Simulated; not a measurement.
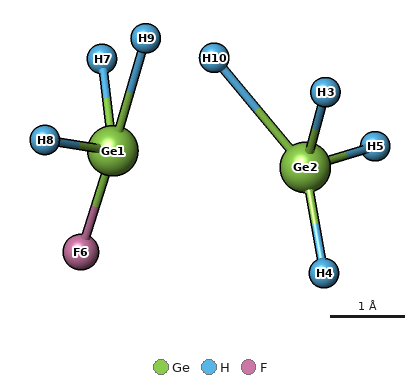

**Figure 1.** The structure as given in the input (ball-and-stick view, seen at a tilt; atoms are numbered from 1 in the order of the input). Sticks mark near contacts.

# Geometry relaxation of Ge2H7F (part 1 of 2)

Ge2H7F, computed with RKS PBE-D4/def2-SVP.

The input holds or restrains some coordinates. It belongs to a series of runs on one base structure; here: pulled along the bonds that form and break, towards end A. Figures and captions count atoms from 1; the log counts them from 0 in places.

Log
```
The last accepted step is kept in [file] (removed where the run ends without a failure and the disk answers)
Engine: dft, aarch64-unknown-linux-gnu
Functional definition: PBE
  parameter kappa = 0.804
  parameter beta = 0.06672455060314922
  exchange = pbe_x(kappa = kappa, mu = beta*pi^2/3)
  correlation = pbe_c(beta = beta)
1256 factors; their error is unknown
mean field evaluation 1: about -115826.0060 eV, gradient 4.3e1 eV
mean field evaluation 2: about -115815.7944 eV, gradient 9.3e1 eV
mean field evaluation 4: about -115828.6061 eV, gradient 4.5e0 eV
mean field evaluation 8: about -115828.6418 eV, gradient 1.1e-1 eV
mean field evaluation 16: about -115828.5649 eV, gradient 6.5e-5 eV
mean field -115828.56487773 eV, -4256.6212478354 hartree, gradient 6.5e-5 eV, S^2 0.000000; 0 other end points of the search recorded, 0 dependent functions left out
the calculation of the forces begins
reference -115828.56491662 eV, -4256.6212492645 hartree; 40, 40 occupied and 73, 73 virtual orbitals, 1256 factors
relax step   1: F+E_penalty+E_count = -115828.75696764 eV  Δ(F+E_penalty+E_count) = +0.000e0 eV  max|allowed force component| = 3.545e0 eV/Å  E_restraint = 24.93356610 eV  max|allowed force component, restraints' pulls added| = 2.764e1 eV/Å  Δτ_max = 0.0000 Å  (26 SCF iters, accepted)
  distance Ge 0 - H 8 = 1.8500 Å
  distance H 9 - Ge 1 = 1.9608 Å
  distance Ge 0 - Ge 1 = 2.7500 Å
  distance H 9 - H 8 = 0.9869 Å
these checks for a lower state are left out or cut short: starts, cluster_reference, orbital_swaps, neighbouring_geometries, increment
1256 factors; their error is unknown
mean field -115829.44520234 eV, -4256.6535991681 hartree, gradient 7.5e-5 eV, S^2 0.000000; 0 other end points of the search recorded, 0 dependent functions left out
the calculation of the forces begins
reference -115829.44524097 eV, -4256.6536005880 hartree; 40, 40 occupied and 73, 73 virtual orbitals, 1256 factors
relax step   2: F+E_penalty+E_count = -115829.62471102 eV  Δ(F+E_penalty+E_count) = -8.677e-1 eV  max|allowed force component| = 4.223e0 eV/Å  E_restraint = 11.28319271 eV  max|allowed force component, restraints' pulls added| = 1.767e1 eV/Å  Δτ_max = 0.1948 Å  (28 SCF iters, accepted)
  distance Ge 0 - H 8 = 2.1309 Å
  distance H 9 - Ge 1 = 2.2297 Å
  distance Ge 0 - Ge 1 = 2.6918 Å
  distance H 9 - H 8 = 0.7745 Å
these checks for a lower state are left out or cut short: starts, cluster_reference, orbital_swaps, neighbouring_geometries, increment
1256 factors; their error is unknown
mean field -115829.45094108 eV, -4256.6538100629 hartree, gradient 2.2e-5 eV, S^2 0.000000; 0 other end points of the search recorded, 0 dependent functions left out
the calculation of the forces begins
reference -115829.45097949 eV, -4256.6538114743 hartree; 40, 40 occupied and 73, 73 virtual orbitals, 1256 factors
relax step   3: F+E_penalty+E_count = -115829.63191949 eV  Δ(F+E_penalty+E_count) = -7.208e-3 eV  max|allowed force component| = 5.310e0 eV/Å  E_restraint = 3.49123321 eV  max|allowed force component, restraints' pulls added| = 1.133e1 eV/Å  Δτ_max = 0.1949 Å  (27 SCF iters, accepted)
  distance Ge 0 - H 8 = 2.4070 Å
  distance H 9 - Ge 1 = 2.4666 Å
  distance Ge 0 - Ge 1 = 2.5839 Å
  distance H 9 - H 8 = 0.6908 Å
these checks for a lower state are left out or cut short: starts, cluster_reference, orbital_swaps, neighbouring_geometries, increment
1256 factors; their error is unknown
mean field evaluation 32: about -115829.8009 eV, gradient 9.1e-2 eV
mean field -115829.72222926 eV, -4256.6637797199 hartree, gradient 2.2e-5 eV, S^2 0.000000; 0 other end points of the search recorded, 0 dependent functions left out
the calculation of the forces begins
reference -115829.72226731 eV, -4256.6637811181 hartree; 40, 40 occupied and 73, 73 virtual orbitals, 1256 factors
relax step   4: F+E_penalty+E_count = -115829.90062172 eV  Δ(F+E_penalty+E_count) = -2.687e-1 eV  max|allowed force component| = 4.124e0 eV/Å  E_restraint = 0.56274674 eV  max|allowed force component, restraints' pulls added| = 5.430e0 eV/Å  Δτ_max = 0.1948 Å  (25 SCF iters, accepted)
  distance Ge 0 - H 8 = 2.6214 Å
  distance H 9 - Ge 1 = 2.6336 Å
  distance Ge 0 - Ge 1 = 2.4832 Å
  distance H 9 - H 8 = 0.6828 Å
these checks for a lower state are left out or cut short: starts, cluster_reference, orbital_swaps, neighbouring_geometries, increment
1256 factors; their error is unknown
mean field -115830.38911216 eV, -4256.6882872141 hartree, gradient 7.6e-6 eV, S^2 0.000000; 0 other end points of the search recorded, 0 dependent functions left out
the calculation of the forces begins
reference -115830.38914984 eV, -4256.6882885991 hartree; 40, 40 occupied and 73, 73 virtual orbitals, 1256 factors
relax step   5: F+E_penalty+E_count = -115830.56528784 eV  Δ(F+E_penalty+E_count) = -6.647e-1 eV  max|allowed force component| = 2.367e0 eV/Å  E_restraint = 0.04332723 eV  max|allowed force component, restraints' pulls added| = 1.227e0 eV/Å  Δτ_max = 0.1985 Å  (27 SCF iters, accepted)
  distance Ge 0 - H 8 = 2.7424 Å
  distance H 9 - Ge 1 = 2.7420 Å
  distance Ge 0 - Ge 1 = 2.4304 Å
  distance H 9 - H 8 = 0.7029 Å
these checks for a lower state are left out or cut short: starts, cluster_reference, orbital_swaps, neighbouring_geometries, increment
1256 factors; their error is unknown
mean field -115830.46577768 eV, -4256.6911046201 hartree, gradient 9.9e-6 eV, S^2 0.000000; 0 other end points of the search recorded, 0 dependent functions left out
the calculation of the forces begins
reference -115830.46581547 eV, -4256.6911060089 hartree; 40, 40 occupied and 73, 73 virtual orbitals, 1256 factors
relax step   6: F+E_penalty+E_count = -115830.64204696 eV  Δ(F+E_penalty+E_count) = -7.676e-2 eV  max|allowed force component| = 2.206e0 eV/Å  E_restraint = 0.04293134 eV  max|allowed force component, restraints' pulls added| = 8.996e-1 eV/Å  Δτ_max = 0.1369 Å  (28 SCF iters, accepted)
  distance Ge 0 - H 8 = 2.7497 Å
  distance H 9 - Ge 1 = 2.7513 Å
  distance Ge 0 - Ge 1 = 2.4197 Å
  distance H 9 - H 8 = 0.7097 Å
these checks for a lower state are left out or cut short: starts, cluster_reference, orbital_swaps, neighbouring_geometries, increment
1256 factors; their error is unknown
mean field -115830.54939698 eV, -4256.6941775727 hartree, gradient 8.9e-6 eV, S^2 0.000000; 0 other end points of the search recorded, 0 dependent functions left out
the calculation of the forces begins
reference -115830.54943531 eV, -4256.6941789815 hartree; 40, 40 occupied and 73, 73 virtual orbitals, 1256 factors
relax step   7: F+E_penalty+E_count = -115830.72659864 eV  Δ(F+E_penalty+E_count) = -8.455e-2 eV  max|allowed force component| = 1.616e0 eV/Å  E_restraint = 0.06299205 eV  max|allowed force component, restraints' pulls added| = 1.759e-1 eV/Å  Δτ_max = 0.1699 Å  (27 SCF iters, accepted)
  distance Ge 0 - H 8 = 2.7520 Å
  distance H 9 - Ge 1 = 2.7581 Å
  distance Ge 0 - Ge 1 = 2.4098 Å
  distance H 9 - H 8 = 0.7235 Å
these checks for a lower state are left out or cut short: starts, cluster_reference, orbital_swaps, neighbouring_geometries, increment
1256 factors; their error is unknown
mean field evaluation 64: about -115830.5551 eV, gradient 2.4e-5 eV
mean field -115830.55512397 eV, -4256.6943880357 hartree, gradient 2.4e-5 eV, S^2 0.000000; 0 other end points of the search recorded, 0 dependent functions left out
the calculation of the forces begins
reference -115830.55516214 eV, -4256.6943894386 hartree; 40, 40 occupied and 73, 73 virtual orbitals, 1256 factors
relax step   8: F+E_penalty+E_count = -115830.73231756 eV  Δ(F+E_penalty+E_count) = -5.719e-3 eV  max|allowed force component| = 1.686e0 eV/Å  E_restraint = 0.06046151 eV  max|allowed force component, restraints' pulls added| = 8.199e-2 eV/Å  Δτ_max = 0.1143 Å  (26 SCF iters, accepted)
```

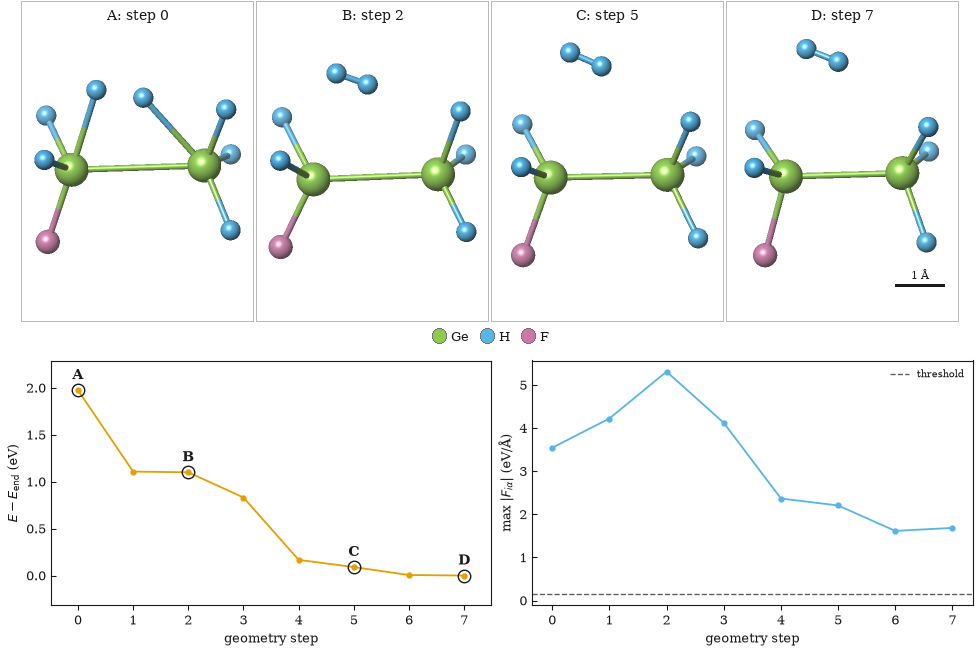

**Figure 2.** Frames of the restrained relaxation (ball-and-stick view, seen at a tilt) above the curves, on which the letters mark them (the first geometry is step 0 here and step 1 in the log).

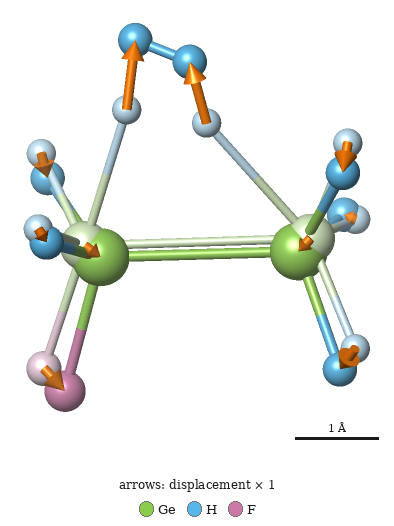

**Figure 3.** Start (faint) and end (solid) with the displacements as orange arrows, at true length (ball-and-stick view, seen at a tilt). The two geometries are laid on each other by the best rigid fit. The atom that moves furthest after the best rigid fit is H9 (0.85 Å). By element the largest moves are H 0.85 Å, F 0.38 Å, Ge 0.24 Å. Among the contacts that change: Ge1–H9 1.850 → 2.753 Å, Ge2–H10 1.961 → 2.756 Å, Ge1–Ge2 2.750 → 2.410 Å, H9–H10 0.987 → 0.722 Å. New bonds form: H9–H10 (0.99 → 0.72 Å). Among the angles that change: Ge2–Ge1–H7 109.5° → 114.1°, F6–Ge1–H7 109.5° → 105.5°, F6–Ge1–H8 109.5° → 106.0°. The energy falls by 1.975 eV in 7 geometry steps. The largest force component goes from 3.5 to 1.7 eV/Å. (Atoms are counted from 1 in the order of the input.)

```
  distance Ge 0 - H 8 = 2.7527 Å
  distance H 9 - Ge 1 = 2.7562 Å
  distance Ge 0 - Ge 1 = 2.4099 Å
  distance H 9 - H 8 = 0.7223 Å
1256 factors; their error is unknown
mean field -115830.55512397 eV, -4256.6943880357 hartree, gradient 2.4e-5 eV, S^2 0.000000; 1 other end points of the search recorded, 0 dependent functions left out
the calculation of the forces begins
reference -115830.55516214 eV, -4256.6943894386 hartree; 40, 40 occupied and 73, 73 virtual orbitals, 1256 factors
Total energy: -115830.73235573 eV, -4256.7009011830 hartree
Atom 0 at     0.138642    -0.046681     0.192202 Å, force     0.045342     0.009523    -0.328683 eV/Å
Atom 1 at     0.147351    -0.027917     2.602057 Å, force     0.249532    -0.035230     0.354533 eV/Å
Atom 2 at    -1.108408    -0.715728     3.196789 Å, force     0.002107     0.003461     0.006882 eV/Å
Atom 3 at     1.404309    -0.807196     3.069530 Å, force    -0.023991     0.018942     0.036855 eV/Å
Atom 4 at     0.226241     1.426860     3.133464 Å, force    -0.019835    -0.016511     0.004474 eV/Å
Atom 5 at     1.838034    -0.114058    -0.302911 Å, force     0.009291    -0.003797     0.003433 eV/Å
Atom 6 at    -0.429089     1.247818    -0.450053 Å, force     0.005850     0.011958    -0.010089 eV/Å
Atom 7 at    -0.536752    -1.303264    -0.422611 Å, force     0.004188    -0.017532     0.002044 eV/Å
Atom 8 at    -2.547489     0.263389     0.708116 Å, force    -0.709368     0.500429    -1.685539 eV/Å
Atom 9 at    -2.313739     0.076777     1.365616 Å, force     0.436884    -0.471243     1.616088 eV/Å
Dipole moment:    -0.424731     0.022018     0.181001 e Å
```

Trajectory as extended XYZ (Å, eV, eV/Å), 8 frames, from step=1 to step=8
```
10
Properties=species:S:1:pos:R:3:forces:R:3 step=1 energy=-115828.75697
Ge    0.0000    0.0000    0.0000   -1.3606   0.0315   2.5964
Ge    0.0000    0.0000    2.7500    1.5486   0.0364  -1.0036
H    -1.3958   -0.4318    3.2674   -0.1201  -0.0622   0.1435
H     1.0719   -0.9929    3.2674   -0.0074  -0.0389   0.1722
H     0.3240    1.4247    3.2674   -0.0779   0.0181   0.0596
F     1.5842    0.0000   -0.5594    2.9501  -0.0033  -1.3330
H    -0.7300    1.2648   -0.5162    0.1577   0.2062   0.0513
H    -0.7300   -1.2648   -0.5162    0.1209  -0.2171   0.0779
H    -1.7556    0.0000    0.5833   -1.6456   0.0657   2.7804
H    -1.5496    0.0000    1.5485   -1.5659  -0.0364  -3.5447
```

Time and hardware: the PBE-D4/def2-SVP relaxation behind this (10 atoms in its input) took 10 s of wall time on 4 threads of Arm Neoverse V1, with a peak memory of 0.17 GiB. Launch command: `dft run input.yaml --threads 4 --pin off --max-ram 5120MiB --backend cpu --events-out ev --progress --plain --runs-dir out`. The host was shared with other jobs. The program was a development build.
